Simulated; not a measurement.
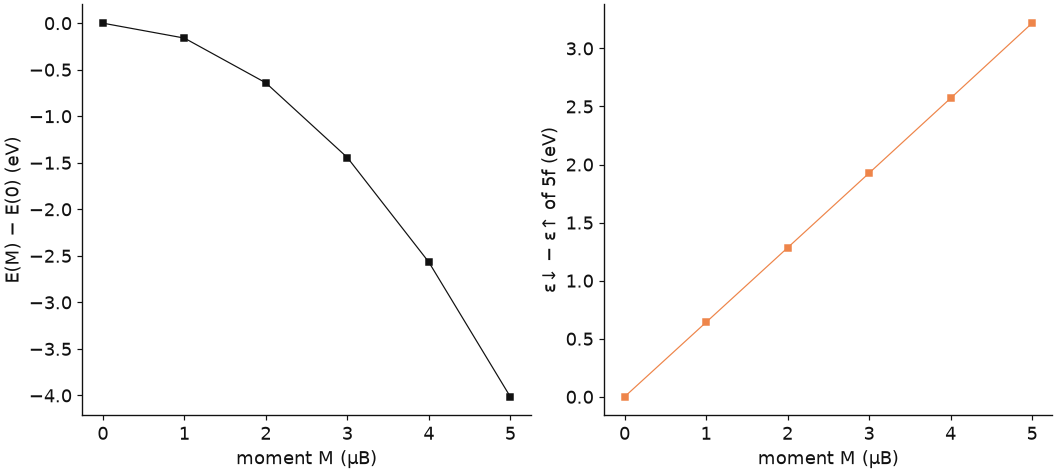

For Bk in [Rn] 5f9 7s2, the spin moment of the 5f shell is fixed at a series of values. The calculation used the in-house radial solver at this level: non-relativistic Kohn-Sham, TPSS, spin-polarised, spherical densities, point nucleus. The plot shows the energy and the exchange splitting.

### What is the spin-polarisation energy, and which exchange integral follows?

The energy falls with the moment, to −4.01 eV at M = 5 μB, the largest moment run, in line with Hund's first rule (at fractional spins the functional's fractional-spin error adds to the fall). A fit E = −I M²/4 gives an exchange integral I of about 0.64 eV, and the exchange splitting grows nearly in proportion to M, to 3.22 eV (0.64 eV per μB).

Cost: 6 timed runs behind this took 0.35 s of wall time each, on one thread (processor not recorded).
